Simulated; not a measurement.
Run report: SiNH7S, molecular dynamics (part 1 of 4)

- system: SiNH7S
- method: RKS LDA/6-31G*

It belongs to a series of runs on one base structure; here: dynamics from the highest image of the converged band. Figures and captions count atoms from 1; the log counts them from 0 in places.

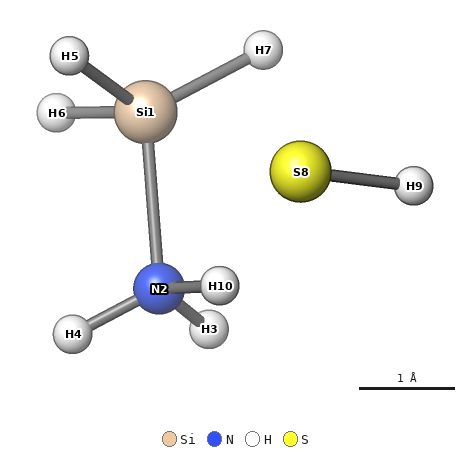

**Figure 1.** The structure as given in the input (ball-and-stick view, seen at a tilt; atoms are numbered from 1 in the order of the input). Bond lengths as drawn: H–N 1.03 to 1.17 Å, H–S 1.36 Å, H–Si 1.49 to 1.52 Å and N–Si 1.87 Å.

Input file
```yaml
crystal:
  periodic: [false, false, false]
  atoms:
    - { symbol: Si, position_ang: [0.064697, -0.029722, 0.086505] }
    - { symbol: "N", position_ang: [0.127553, -0.180184, 1.949389] }
    - { symbol: H, position_ang: [-0.799527, -0.354252, 2.369556] }
    - { symbol: H, position_ang: [0.553088, 0.636964, 2.418146] }
    - { symbol: H, position_ang: [1.401837, 0.270705, -0.49448] }
    - { symbol: H, position_ang: [-0.677342, 1.29962, 0.054887] }
    - { symbol: H, position_ang: [-0.874425, -0.989492, -0.558861] }
    - { symbol: S, position_ang: [1.475875, -2.379975, 0.783214] }
    - { symbol: H, position_ang: [0.412902, -3.221517, 0.936989] }
    - { symbol: H, position_ang: [0.786343, -1.147746, 1.948257] }
basis:
  gaussian: { orbitals: "6-31G*" }
hamiltonian:
  xc: lda
md:
  timestep: 0.5
  n_steps: 200
  ensemble: nve
  temperature: 300.0
  initial_velocities: maxwell_boltzmann
  seed: 3955
```

Machine: 1 thread of Arm Neoverse V2, 24 GiB of memory available, shared host.

Command:
```bash
dft run input.yaml --threads 1 --pin off --max-ram 2048MiB --backend cpu --events-out ev --progress --plain --runs-dir out
```

What the program printed
```
Engine: dft, aarch64-unknown-linux-gnu
Functional definition: SPW92
  exchange = slater_x
  correlation = pw_c
920 factors; their error is unknown
mean field evaluation 1: about -20226.8814 eV, gradient 5.2e1 eV
mean field evaluation 2: about -20216.8792 eV, gradient 8.3e1 eV
mean field evaluation 4: about -20232.5740 eV, gradient 5.0e0 eV
mean field evaluation 8: about -20232.6526 eV, gradient 3.4e-2 eV
mean field evaluation 16: about -20232.5947 eV, gradient 1.9e-5 eV
mean field -20232.59468294 eV, -743.5341404529 hartree, gradient 1.9e-5 eV, S^2 0.000000; 0 other end points of the search recorded, 0 dependent functions left out
the calculation of the forces begins
reference -20232.59471460 eV, -743.5341416163 hartree; 22, 22 occupied and 45, 45 virtual orbitals, 920 factors
md step     0: t =     0.00 fs  T =   300.0 K  F+E_penalty+E_count = -20232.59468294 eV  E_kin = 0.310224 eV  conserved = -20232.28445895 eV  (25 SCF iters)
these checks for a lower state are left out or cut short: starts, cluster_reference, orbital_swaps, neighbouring_geometries, increment
920 factors; their error is unknown
mean field -20232.59163403 eV, -743.5340284073 hartree, gradient 7.0e-6 eV, S^2 0.000000; 0 other end points of the search recorded, 0 dependent functions left out
the calculation of the forces begins
reference -20232.59166568 eV, -743.5340295707 hartree; 22, 22 occupied and 45, 45 virtual orbitals, 920 factors
md step     1: t =     0.50 fs  T =   297.1 K  F+E_penalty+E_count = -20232.59163403 eV  E_kin = 0.307208 eV  conserved = -20232.28442613 eV  (28 SCF iters)
[... from here on the SCF iterations and repeated set-up lines of each step are left out, up to the last step ...]
md step     2: t =     1.00 fs  T =   288.7 K  F+E_penalty+E_count = -20232.58289655 eV  E_kin = 0.298561 eV  conserved = -20232.28433511 eV  (28 SCF iters)
md step     3: t =     1.50 fs  T =   276.3 K  F+E_penalty+E_count = -20232.56990350 eV  E_kin = 0.285690 eV  conserved = -20232.28421345 eV  (28 SCF iters)
md step     4: t =     2.00 fs  T =   261.6 K  F+E_penalty+E_count = -20232.55456574 eV  E_kin = 0.270467 eV  conserved = -20232.28409888 eV  (29 SCF iters)
md step     5: t =     2.50 fs  T =   246.3 K  F+E_penalty+E_count = -20232.53869147 eV  E_kin = 0.254669 eV  conserved = -20232.28402203 eV  (29 SCF iters)
md step     6: t =     3.00 fs  T =   231.6 K  F+E_penalty+E_count = -20232.52351470 eV  E_kin = 0.239522 eV  conserved = -20232.28399289 eV  (28 SCF iters)
md step     7: t =     3.50 fs  T =   218.1 K  F+E_penalty+E_count = -20232.50953854 eV  E_kin = 0.225541 eV  conserved = -20232.28399787 eV  (29 SCF iters)
md step     8: t =     4.00 fs  T =   205.7 K  F+E_penalty+E_count = -20232.49673114 eV  E_kin = 0.212720 eV  conserved = -20232.28401099 eV  (29 SCF iters)
md step     9: t =     4.50 fs  T =   194.3 K  F+E_penalty+E_count = -20232.48491974 eV  E_kin = 0.200911 eV  conserved = -20232.28400911 eV  (29 SCF iters)
md step    10: t =     5.00 fs  T =   183.9 K  F+E_penalty+E_count = -20232.47414949 eV  E_kin = 0.190167 eV  conserved = -20232.28398279 eV  (29 SCF iters)
md step    11: t =     5.50 fs  T =   174.9 K  F+E_penalty+E_count = -20232.46483459 eV  E_kin = 0.180896 eV  conserved = -20232.28393871 eV  (29 SCF iters)
md step    12: t =     6.00 fs  T =   168.0 K  F+E_penalty+E_count = -20232.45766179 eV  E_kin = 0.173767 eV  conserved = -20232.28389445 eV  (29 SCF iters)
md step    13: t =     6.50 fs  T =   163.9 K  F+E_penalty+E_count = -20232.45332316 eV  E_kin = 0.169454 eV  conserved = -20232.28386940 eV  (29 SCF iters)
md step    14: t =     7.00 fs  T =   162.8 K  F+E_penalty+E_count = -20232.45220830 eV  E_kin = 0.168330 eV  conserved = -20232.28387834 eV  (29 SCF iters)
md step    15: t =     7.50 fs  T =   164.6 K  F+E_penalty+E_count = -20232.45417022 eV  E_kin = 0.170244 eV  conserved = -20232.28392635 eV  (29 SCF iters)
md step    16: t =     8.00 fs  T =   168.7 K  F+E_penalty+E_count = -20232.45844370 eV  E_kin = 0.174437 eV  conserved = -20232.28400707 eV  (29 SCF iters)
md step    17: t =     8.50 fs  T =   173.7 K  F+E_penalty+E_count = -20232.46374641 eV  E_kin = 0.179643 eV  conserved = -20232.28410360 eV  (27 SCF iters)
md step    18: t =     9.00 fs  T =   178.3 K  F+E_penalty+E_count = -20232.46854835 eV  E_kin = 0.184357 eV  conserved = -20232.28419161 eV  (29 SCF iters)
md step    19: t =     9.50 fs  T =   181.0 K  F+E_penalty+E_count = -20232.47145350 eV  E_kin = 0.187207 eV  conserved = -20232.28424621 eV  (29 SCF iters)
md step    20: t =    10.00 fs  T =   181.2 K  F+E_penalty+E_count = -20232.47158944 eV  E_kin = 0.187339 eV  conserved = -20232.28425021 eV  (29 SCF iters)
md step    21: t =    10.50 fs  T =   178.6 K  F+E_penalty+E_count = -20232.46887375 eV  E_kin = 0.184672 eV  conserved = -20232.28420185 eV  (29 SCF iters)
md step    22: t =    11.00 fs  T =   174.0 K  F+E_penalty+E_count = -20232.46403595 eV  E_kin = 0.179917 eV  conserved = -20232.28411859 eV  (27 SCF iters)
md step    23: t =    11.50 fs  T =   168.6 K  F+E_penalty+E_count = -20232.45834642 eV  E_kin = 0.174315 eV  conserved = -20232.28403170 eV  (28 SCF iters)
md step    24: t =    12.00 fs  T =   163.6 K  F+E_penalty+E_count = -20232.45313564 eV  E_kin = 0.169162 eV  conserved = -20232.28397316 eV  (28 SCF iters)
md step    25: t =    12.50 fs  T =   159.9 K  F+E_penalty+E_count = -20232.44930710 eV  E_kin = 0.165347 eV  conserved = -20232.28396015 eV  (28 SCF iters)
md step    26: t =    13.00 fs  T =   157.7 K  F+E_penalty+E_count = -20232.44707592 eV  E_kin = 0.163089 eV  conserved = -20232.28398667 eV  (28 SCF iters)
md step    27: t =    13.50 fs  T =   156.7 K  F+E_penalty+E_count = -20232.44605620 eV  E_kin = 0.162028 eV  conserved = -20232.28402825 eV  (28 SCF iters)
md step    28: t =    14.00 fs  T =   156.2 K  F+E_penalty+E_count = -20232.44563052 eV  E_kin = 0.161575 eV  conserved = -20232.28405585 eV  (29 SCF iters)
md step    29: t =    14.50 fs  T =   156.0 K  F+E_penalty+E_count = -20232.44539234 eV  E_kin = 0.161342 eV  conserved = -20232.28405050 eV  (29 SCF iters)
md step    30: t =    15.00 fs  T =   156.1 K  F+E_penalty+E_count = -20232.44544034 eV  E_kin = 0.161430 eV  conserved = -20232.28401077 eV  (28 SCF iters)
md step    31: t =    15.50 fs  T =   157.1 K  F+E_penalty+E_count = -20232.44640817 eV  E_kin = 0.162458 eV  conserved = -20232.28395021 eV  (28 SCF iters)
md step    32: t =    16.00 fs  T =   159.9 K  F+E_penalty+E_count = -20232.44925384 eV  E_kin = 0.165363 eV  conserved = -20232.28389094 eV  (27 SCF iters)
md step    33: t =    16.50 fs  T =   165.4 K  F+E_penalty+E_count = -20232.45491796 eV  E_kin = 0.171063 eV  conserved = -20232.28385453 eV  (27 SCF iters)
md step    34: t =    17.00 fs  T =   174.2 K  F+E_penalty+E_count = -20232.46398660 eV  E_kin = 0.180132 eV  conserved = -20232.28385457 eV  (28 SCF iters)
md step    35: t =    17.50 fs  T =   186.2 K  F+E_penalty+E_count = -20232.47646864 eV  E_kin = 0.192574 eV  conserved = -20232.28389459 eV  (27 SCF iters)
md step    36: t =    18.00 fs  T =   200.9 K  F+E_penalty+E_count = -20232.49174357 eV  E_kin = 0.207778 eV  conserved = -20232.28396590 eV  (27 SCF iters)
md step    37: t =    18.50 fs  T =   217.2 K  F+E_penalty+E_count = -20232.50869651 eV  E_kin = 0.224646 eV  conserved = -20232.28405068 eV  (26 SCF iters)
md step    38: t =    19.00 fs  T =   233.9 K  F+E_penalty+E_count = -20232.52600085 eV  E_kin = 0.241874 eV  conserved = -20232.28412672 eV  (27 SCF iters)
md step    39: t =    19.50 fs  T =   249.8 K  F+E_penalty+E_count = -20232.54246636 eV  E_kin = 0.258291 eV  conserved = -20232.28417499 eV  (27 SCF iters)
md step    40: t =    20.00 fs  T =   264.1 K  F+E_penalty+E_count = -20232.55733229 eV  E_kin = 0.273144 eV  conserved = -20232.28418811 eV  (27 SCF iters)
md step    41: t =    20.50 fs  T =   276.8 K  F+E_penalty+E_count = -20232.57038058 eV  E_kin = 0.286206 eV  conserved = -20232.28417462 eV  (27 SCF iters)
md step    42: t =    21.00 fs  T =   287.8 K  F+E_penalty+E_count = -20232.58180243 eV  E_kin = 0.297646 eV  conserved = -20232.28415612 eV  (27 SCF iters)
md step    43: t =    21.50 fs  T =   297.6 K  F+E_penalty+E_count = -20232.59186583 eV  E_kin = 0.307709 eV  conserved = -20232.28415702 eV  (27 SCF iters)
md step    44: t =    22.00 fs  T =   305.9 K  F+E_penalty+E_count = -20232.60055028 eV  E_kin = 0.316361 eV  conserved = -20232.28418946 eV  (28 SCF iters)
md step    45: t =    22.50 fs  T =   312.5 K  F+E_penalty+E_count = -20232.60736458 eV  E_kin = 0.323119 eV  conserved = -20232.28424537 eV  (28 SCF iters)
md step    46: t =    23.00 fs  T =   316.4 K  F+E_penalty+E_count = -20232.61147115 eV  E_kin = 0.327172 eV  conserved = -20232.28429960 eV  (28 SCF iters)
md step    47: t =    23.50 fs  T =   316.9 K  F+E_penalty+E_count = -20232.61206697 eV  E_kin = 0.327744 eV  conserved = -20232.28432314 eV  (28 SCF iters)
md step    48: t =    24.00 fs  T =   313.8 K  F+E_penalty+E_count = -20232.60882448 eV  E_kin = 0.324527 eV  conserved = -20232.28429781 eV  (28 SCF iters)
md step    49: t =    24.50 fs  T =   307.5 K  F+E_penalty+E_count = -20232.60217311 eV  E_kin = 0.317950 eV  conserved = -20232.28422344 eV  (27 SCF iters)
md step    50: t =    25.00 fs  T =   299.0 K  F+E_penalty+E_count = -20232.59330395 eV  E_kin = 0.309187 eV  conserved = -20232.28411671 eV  (28 SCF iters)
md step    51: t =    25.50 fs  T =   290.0 K  F+E_penalty+E_count = -20232.58391416 eV  E_kin = 0.299911 eV  conserved = -20232.28400336 eV  (28 SCF iters)
md step    52: t =    26.00 fs  T =   282.3 K  F+E_penalty+E_count = -20232.57580488 eV  E_kin = 0.291896 eV  conserved = -20232.28390926 eV  (28 SCF iters)
md step    53: t =    26.50 fs  T =   277.2 K  F+E_penalty+E_count = -20232.57047116 eV  E_kin = 0.286617 eV  conserved = -20232.28385369 eV  (28 SCF iters)
md step    54: t =    27.00 fs  T =   275.6 K  F+E_penalty+E_count = -20232.56879699 eV  E_kin = 0.284952 eV  conserved = -20232.28384460 eV  (28 SCF iters)
md step    55: t =    27.50 fs  T =   277.6 K  F+E_penalty+E_count = -20232.57092627 eV  E_kin = 0.287048 eV  conserved = -20232.28387822 eV  (28 SCF iters)
md step    56: t =    28.00 fs  T =   282.8 K  F+E_penalty+E_count = -20232.57632840 eV  E_kin = 0.292390 eV  conserved = -20232.28393874 eV  (26 SCF iters)
md step    57: t =    28.50 fs  T =   290.1 K  F+E_penalty+E_count = -20232.58404089 eV  E_kin = 0.300036 eV  conserved = -20232.28400493 eV  (27 SCF iters)
md step    58: t =    29.00 fs  T =   298.8 K  F+E_penalty+E_count = -20232.59301029 eV  E_kin = 0.308955 eV  conserved = -20232.28405488 eV  (28 SCF iters)
md step    59: t =    29.50 fs  T =   307.9 K  F+E_penalty+E_count = -20232.60242738 eV  E_kin = 0.318351 eV  conserved = -20232.28407638 eV  (28 SCF iters)
md step    60: t =    30.00 fs  T =   317.0 K  F+E_penalty+E_count = -20232.61192000 eV  E_kin = 0.327848 eV  conserved = -20232.28407182 eV  (28 SCF iters)
md step    61: t =    30.50 fs  T =   326.3 K  F+E_penalty+E_count = -20232.62151507 eV  E_kin = 0.337457 eV  conserved = -20232.28405846 eV  (28 SCF iters)
md step    62: t =    31.00 fs  T =   335.9 K  F+E_penalty+E_count = -20232.63137560 eV  E_kin = 0.347316 eV  conserved = -20232.28405980 eV  (28 SCF iters)
md step    63: t =    31.50 fs  T =   345.6 K  F+E_penalty+E_count = -20232.64144799 eV  E_kin = 0.357356 eV  conserved = -20232.28409176 eV  (28 SCF iters)
md step    64: t =    32.00 fs  T =   355.0 K  F+E_penalty+E_count = -20232.65122902 eV  E_kin = 0.367077 eV  conserved = -20232.28415154 eV  (28 SCF iters)
md step    65: t =    32.50 fs  T =   363.2 K  F+E_penalty+E_count = -20232.65981232 eV  E_kin = 0.375594 eV  conserved = -20232.28421792 eV  (28 SCF iters)
md step    66: t =    33.00 fs  T =   369.4 K  F+E_penalty+E_count = -20232.66621120 eV  E_kin = 0.381949 eV  conserved = -20232.28426214 eV  (28 SCF iters)
md step    67: t =    33.50 fs  T =   372.8 K  F+E_penalty+E_count = -20232.66979216 eV  E_kin = 0.385529 eV  conserved = -20232.28426292 eV  (28 SCF iters)
md step    68: t =    34.00 fs  T =   373.6 K  F+E_penalty+E_count = -20232.67059622 eV  E_kin = 0.386380 eV  conserved = -20232.28421646 eV  (28 SCF iters)
md step    69: t =    34.50 fs  T =   372.6 K  F+E_penalty+E_count = -20232.66939885 eV  E_kin = 0.385263 eV  conserved = -20232.28413584 eV  (28 SCF iters)
md step    70: t =    35.00 fs  T =   370.8 K  F+E_penalty+E_count = -20232.66750175 eV  E_kin = 0.383456 eV  conserved = -20232.28404532 eV  (28 SCF iters)
md step    71: t =    35.50 fs  T =   369.8 K  F+E_penalty+E_count = -20232.66635276 eV  E_kin = 0.382382 eV  conserved = -20232.28397095 eV  (28 SCF iters)
md step    72: t =    36.00 fs  T =   370.6 K  F+E_penalty+E_count = -20232.66713672 eV  E_kin = 0.383204 eV  conserved = -20232.28393247 eV  (28 SCF iters)
md step    73: t =    36.50 fs  T =   373.8 K  F+E_penalty+E_count = -20232.67046205 eV  E_kin = 0.386524 eV  conserved = -20232.28393852 eV  (28 SCF iters)
md step    74: t =    37.00 fs  T =   379.3 K  F+E_penalty+E_count = -20232.67622254 eV  E_kin = 0.392238 eV  conserved = -20232.28398490 eV  (28 SCF iters)
md step    75: t =    37.50 fs  T =   386.4 K  F+E_penalty+E_count = -20232.68366624 eV  E_kin = 0.399611 eV  conserved = -20232.28405551 eV  (27 SCF iters)
md step    76: t =    38.00 fs  T =   394.1 K  F+E_penalty+E_count = -20232.69165574 eV  E_kin = 0.407530 eV  conserved = -20232.28412594 eV  (28 SCF iters)
md step    77: t =    38.50 fs  T =   401.2 K  F+E_penalty+E_count = -20232.69905640 eV  E_kin = 0.414886 eV  conserved = -20232.28417068 eV  (28 SCF iters)
md step    78: t =    39.00 fs  T =   407.1 K  F+E_penalty+E_count = -20232.70513640 eV  E_kin = 0.420963 eV  conserved = -20232.28417290 eV  (28 SCF iters)
md step    79: t =    39.50 fs  T =   411.7 K  F+E_penalty+E_count = -20232.70982667 eV  E_kin = 0.425694 eV  conserved = -20232.28413291 eV  (28 SCF iters)
md step    80: t =    40.00 fs  T =   415.5 K  F+E_penalty+E_count = -20232.71370732 eV  E_kin = 0.429635 eV  conserved = -20232.28407201 eV  (28 SCF iters)
md step    81: t =    40.50 fs  T =   419.4 K  F+E_penalty+E_count = -20232.71767913 eV  E_kin = 0.433655 eV  conserved = -20232.28402420 eV  (28 SCF iters)
md step    82: t =    41.00 fs  T =   424.0 K  F+E_penalty+E_count = -20232.72244551 eV  E_kin = 0.438426 eV  conserved = -20232.28401934 eV  (28 SCF iters)
md step    83: t =    41.50 fs  T =   429.4 K  F+E_penalty+E_count = -20232.72806181 eV  E_kin = 0.443996 eV  conserved = -20232.28406618 eV  (28 SCF iters)
md step    84: t =    42.00 fs  T =   434.8 K  F+E_penalty+E_count = -20232.73380649 eV  E_kin = 0.449660 eV  conserved = -20232.28414636 eV  (28 SCF iters)
md step    85: t =    42.50 fs  T =   439.3 K  F+E_penalty+E_count = -20232.73845859 eV  E_kin = 0.454234 eV  conserved = -20232.28422467 eV  (28 SCF iters)
md step    86: t =    43.00 fs  T =   441.5 K  F+E_penalty+E_count = -20232.74083150 eV  E_kin = 0.456564 eV  conserved = -20232.28426776 eV  (28 SCF iters)
md step    87: t =    43.50 fs  T =   441.0 K  F+E_penalty+E_count = -20232.74028417 eV  E_kin = 0.456025 eV  conserved = -20232.28425916 eV  (28 SCF iters)
md step    88: t =    44.00 fs  T =   437.9 K  F+E_penalty+E_count = -20232.73697678 eV  E_kin = 0.452773 eV  conserved = -20232.28420402 eV  (28 SCF iters)
md step    89: t =    44.50 fs  T =   432.9 K  F+E_penalty+E_count = -20232.73179554 eV  E_kin = 0.447672 eV  conserved = -20232.28412336 eV  (28 SCF iters)
md step    90: t =    45.00 fs  T =   427.4 K  F+E_penalty+E_count = -20232.72602664 eV  E_kin = 0.441983 eV  conserved = -20232.28404400 eV  (28 SCF iters)
md step    91: t =    45.50 fs  T =   422.5 K  F+E_penalty+E_count = -20232.72093314 eV  E_kin = 0.436944 eV  conserved = -20232.28398935 eV  (28 SCF iters)
md step    92: t =    46.00 fs  T =   419.1 K  F+E_penalty+E_count = -20232.71738414 eV  E_kin = 0.433411 eV  conserved = -20232.28397289 eV  (28 SCF iters)
md step    93: t =    46.50 fs  T =   417.4 K  F+E_penalty+E_count = -20232.71563986 eV  E_kin = 0.431645 eV  conserved = -20232.28399532 eV  (28 SCF iters)
md step    94: t =    47.00 fs  T =   417.1 K  F+E_penalty+E_count = -20232.71534098 eV  E_kin = 0.431296 eV  conserved = -20232.28404477 eV  (28 SCF iters)
md step    95: t =    47.50 fs  T =   417.4 K  F+E_penalty+E_count = -20232.71570110 eV  E_kin = 0.431601 eV  conserved = -20232.28409967 eV  (26 SCF iters)
md step    96: t =    48.00 fs  T =   417.5 K  F+E_penalty+E_count = -20232.71585255 eV  E_kin = 0.431718 eV  conserved = -20232.28413465 eV  (28 SCF iters)
md step    97: t =    48.50 fs  T =   416.9 K  F+E_penalty+E_count = -20232.71524410 eV  E_kin = 0.431114 eV  conserved = -20232.28413025 eV  (28 SCF iters)
md step    98: t =    49.00 fs  T =   415.7 K  F+E_penalty+E_count = -20232.71394095 eV  E_kin = 0.429858 eV  conserved = -20232.28408290 eV  (28 SCF iters)
md step    99: t =    49.50 fs  T =   414.5 K  F+E_penalty+E_count = -20232.71267153 eV  E_kin = 0.428661 eV  conserved = -20232.28401088 eV  (28 SCF iters)
md step   100: t =    50.00 fs  T =   414.5 K  F+E_penalty+E_count = -20232.71253669 eV  E_kin = 0.428586 eV  conserved = -20232.28395026 eV  (27 SCF iters)
md step   101: t =    50.50 fs  T =   416.3 K  F+E_penalty+E_count = -20232.71445482 eV  E_kin = 0.430517 eV  conserved = -20232.28393829 eV  (29 SCF iters)
md step   102: t =    51.00 fs  T =   420.3 K  F+E_penalty+E_count = -20232.71859360 eV  E_kin = 0.434600 eV  conserved = -20232.28399324 eV  (29 SCF iters)
md step   103: t =    51.50 fs  T =   425.5 K  F+E_penalty+E_count = -20232.72409882 eV  E_kin = 0.439997 eV  conserved = -20232.28410204 eV  (28 SCF iters)
md step   104: t =    52.00 fs  T =   430.4 K  F+E_penalty+E_count = -20232.72930106 eV  E_kin = 0.445076 eV  conserved = -20232.28422478 eV  (29 SCF iters)
md step   105: t =    52.50 fs  T =   433.2 K  F+E_penalty+E_count = -20232.73232096 eV  E_kin = 0.448005 eV  conserved = -20232.28431552 eV  (28 SCF iters)
md step   106: t =    53.00 fs  T =   432.7 K  F+E_penalty+E_count = -20232.73177388 eV  E_kin = 0.447431 eV  conserved = -20232.28434304 eV  (28 SCF iters)
```

Time and hardware: the LDA/6-31G* dynamics run behind this (10 atoms in its input) took 4.1 min of wall time on one thread of Arm Neoverse V2. The machine was shared with other jobs. The program was a development build.
